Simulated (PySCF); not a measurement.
# C3H4F6N: a changed input and its effect

System: C3H4F6N, charge +1, SMILES [NH3+]C(C(F)(F)F)C(F)(F)F.
Method of run 1: GIAO WP04/pcSseg-1 NMR shielding, non-relativistic, gas phase (PySCF 2.14.0).

The geometry comes from this level: GFN2-xTB. Text and figures count atoms from 1; the logs count them from 0 in places.

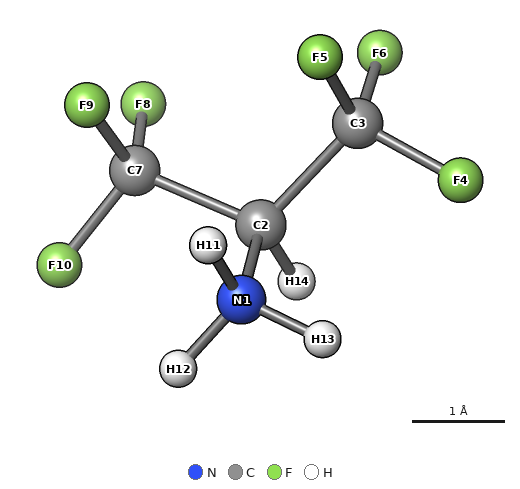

The structure as given in the input (ball-and-stick view, seen at a tilt; atoms are numbered from 1 in the order of the input). Bond lengths as drawn: C–C 1.56 Å, C–F 1.31 to 1.34 Å, C–H 1.10 Å, C–N 1.49 Å and H–N 1.04 Å.

**Input file, run 1**
```
{"job": {"kind": "nmr", "xc": "WP04", "basis": "pcSseg-1", "pop": true, "grid": 3}, "charge": 1, "multiplicity": 1}
N     -1.084251    -0.882624    -0.088185
C      0.098144    -0.133739     0.412388
C     -0.257751     1.389249     0.445034
F     -1.305624     1.532860     1.261955
F     -0.645416     1.785060    -0.763439
F      0.735975     2.125347     0.867792
C      1.312765    -0.446101    -0.522869
F      2.404564     0.164920    -0.145166
F      1.009284    -0.122309    -1.775726
F      1.502700    -1.769102    -0.492420
H     -1.327874    -0.575687    -1.051356
H     -0.893708    -1.901159    -0.118450
H     -1.911974    -0.720815     0.514448
H      0.362487    -0.446371     1.433829
```

The first line tells a small driver script what to run in PySCF; the rest is the geometry in Å.

Command:
```bash
OMP_NUM_THREADS=1 python <driver script> task.json out
```

Hardware: 1 CPU thread, shared host.

**Output (run 1)**
```
coarse grid: 13320 points
cycle   1  E = -783.5374590020  dE =  2.198e+00  |g| = 1.801e+00  |ddm| = 3.265e+00
cycle   2  E = -782.5658381593  dE =  9.716e-01  |g| = 3.153e+00  |ddm| = 2.469e+00
cycle   3  E = -784.0073847422  dE = -1.442e+00  |g| = 1.514e-01  |ddm| = 1.694e+00
cycle   4  E = -784.0110229227  dE = -3.638e-03  |g| = 8.154e-02  |ddm| = 1.759e-01
cycle   5  E = -784.0124383516  dE = -1.415e-03  |g| = 1.973e-02  |ddm| = 6.487e-02
cycle   6  E = -784.0125141391  dE = -7.579e-05  |g| = 4.698e-03  |ddm| = 1.552e-02
cycle   7  E = -784.0125167938  dE = -2.655e-06  |g| = 1.703e-03  |ddm| = 2.900e-03
final grid: 181064 points
cycle   8  E = -784.1361531775  dE = -1.076e-04  |g| = 9.425e-03  |ddm| = 3.298e-02
cycle   9  E = -784.1361318007  dE =  2.138e-05  |g| = 1.503e-02  |ddm| = 1.309e-02
cycle  10  E = -784.1361682556  dE = -3.645e-05  |g| = 6.416e-04  |ddm| = 7.915e-03
cycle  11  E = -784.1361683061  dE = -5.051e-08  |g| = 3.574e-04  |ddm| = 5.181e-04
cycle  12  E = -784.1361683302  dE = -2.411e-08  |g| = 5.270e-05  |ddm| = 2.161e-04
cycle  13  E = -784.1361683306  dE = -4.470e-10  |g| = 2.240e-05  |ddm| = 4.686e-05
converged SCF energy = -784.1361683306

GIAO shielding tensors (ppm)
atom      isotropic    diamagn.    paramagn.     s11        s22        s33       span
  0 N      197.294     319.878    -122.584    185.614    196.146    210.122     24.508
  1 C      106.914     254.694    -147.780     97.137    109.922    113.684     16.547
  2 C       43.311     242.899    -199.588     30.503     47.559     51.871     21.368
  3 F      248.413     474.818    -226.404    163.532    235.692    346.017    182.486
  4 F      256.874     476.345    -219.471    176.419    256.057    338.145    161.727
  5 F      250.802     472.194    -221.392    182.127    248.923    321.355    139.228
  6 C       43.295     242.933    -199.639     30.482     47.486     51.916     21.434
  7 F      250.629     472.165    -221.536    181.867    248.684    321.335    139.468
  8 F      256.780     476.330    -219.550    176.567    255.896    337.879    161.312
  9 F      248.702     474.882    -226.180    163.645    236.159    346.303    182.657
 10 H       25.358      28.584      -3.225     20.242     22.852     32.981     12.739
 11 H       25.594      26.914      -1.320     18.619     22.816     35.348     16.729
 12 H       25.615      26.897      -1.282     18.678     22.760     35.408     16.730
 13 H       27.209      29.931      -2.722     25.523     25.683     30.419      4.896
```

The input of run 2 differs as follows (lines with − go, lines with + come):
```diff
-"xc": "WP04"
+"xc": "PBE0"
-"grid": 3
```

How does run 2 compare with run 1?

The total energies belong to different methods, so their difference says nothing on which is more stable or more accurate. The HOMO goes from −17.53 to −16.09 eV. The LUMO goes from −7.32 to −5.36 eV. Of all shieldings, the largest change is that of C2, by +16.5 ppm. The functional changes from WP04 to PBE0. The number of SCF iterations is the same.

**Output (run 2)**
```
coarse grid: 13320 points
cycle   1  E = -769.0961409303  dE =  2.159e+00  |g| = 1.252e+00  |ddm| = 3.187e+00
cycle   2  E = -768.7973260647  dE =  2.988e-01  |g| = 1.941e+00  |ddm| = 1.701e+00
cycle   3  E = -769.3661439737  dE = -5.688e-01  |g| = 7.768e-02  |ddm| = 1.022e+00
cycle   4  E = -769.3668409879  dE = -6.970e-04  |g| = 4.425e-02  |ddm| = 7.339e-02
cycle   5  E = -769.3671934202  dE = -3.524e-04  |g| = 9.545e-03  |ddm| = 3.170e-02
cycle   6  E = -769.3672087106  dE = -1.529e-05  |g| = 2.385e-03  |ddm| = 6.195e-03
cycle   7  E = -769.3672095398  dE = -8.292e-07  |g| = 7.868e-04  |ddm| = 1.910e-03
final grid: 135728 points
cycle   8  E = -769.4589079941  dE = -7.041e-05  |g| = 7.502e-03  |ddm| = 2.582e-02
cycle   9  E = -769.4588998824  dE =  8.112e-06  |g| = 1.054e-02  |ddm| = 1.059e-02
cycle  10  E = -769.4589188173  dE = -1.893e-05  |g| = 6.624e-04  |ddm| = 5.785e-03
cycle  11  E = -769.4589188786  dE = -6.134e-08  |g| = 2.432e-04  |ddm| = 5.356e-04
cycle  12  E = -769.4589188870  dE = -8.389e-09  |g| = 7.215e-05  |ddm| = 1.397e-04
cycle  13  E = -769.4589188880  dE = -9.913e-10  |g| = 1.355e-05  |ddm| = 5.164e-05
converged SCF energy = -769.4589188880

GIAO shielding tensors (ppm)
atom      isotropic    diamagn.    paramagn.     s11        s22        s33       span
  0 N      212.412     318.584    -106.172    200.957    212.059    224.220     23.263
  1 C      123.458     253.990    -130.532    114.413    124.603    131.359     16.946
  2 C       59.709     241.045    -181.335     47.265     63.660     68.203     20.938
  3 F      251.363     472.163    -220.800    170.020    244.959    339.109    169.089
  4 F      262.203     473.374    -211.171    186.456    269.656    330.497    144.041
  5 F      255.382     469.559    -214.178    191.616    261.442    313.086    121.470
  6 C       59.697     241.080    -181.383     47.247     63.594     68.251     21.004
  7 F      255.203     469.529    -214.326    191.318    261.182    313.109    121.791
  8 F      262.134     473.362    -211.229    186.689    269.531    330.182    143.493
  9 F      251.688     472.224    -220.536    170.142    245.474    339.449    169.307
 10 H       25.474      28.241      -2.767     20.032     22.772     33.618     13.586
 11 H       25.641      26.974      -1.333     18.223     22.666     36.034     17.811
 12 H       25.662      26.958      -1.296     18.282     22.606     36.097     17.815
 13 H       27.201      29.726      -2.525     25.344     25.371     30.888      5.544
```

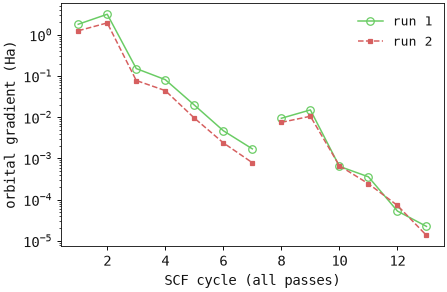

Convergence of the two runs: orbital gradient against the SCF cycle. A break in a curve parts two SCF passes (coarse and final grid). Run 1 takes 13 cycles in all, and run 2 takes 13.

**The two runs side by side**

| quantity | run 1 | run 2 |
| --- | --- | --- |
| outcome | converged | converged |
| total energy (hartree) | −784.136168 | −769.458919 |
| HOMO (eV) | −17.53 | −16.09 |
| LUMO (eV) | −7.32 | −5.36 |
| shielding of N1 (ppm) | 197.3 | 212.4 |
| shielding of C2 (ppm) | 106.9 | 123.5 |
| shielding of C3 (ppm) | 43.3 | 59.7 |
| shielding of F5 (ppm) | 256.9 | 262.2 |
| shielding of F6 (ppm) | 250.8 | 255.4 |
| shielding of C7 (ppm) | 43.3 | 59.7 |
| shielding of F9 (ppm) | 256.8 | 262.1 |
| SCF iterations | 13 | 13 |
| basis functions | 190 | 190 |
| wall time (shared host) | 1.7 min | 86 s |

Hardware used for the timed runs behind this: one thread of Intel Xeon at 2.5 GHz. The machines were shared with other jobs.
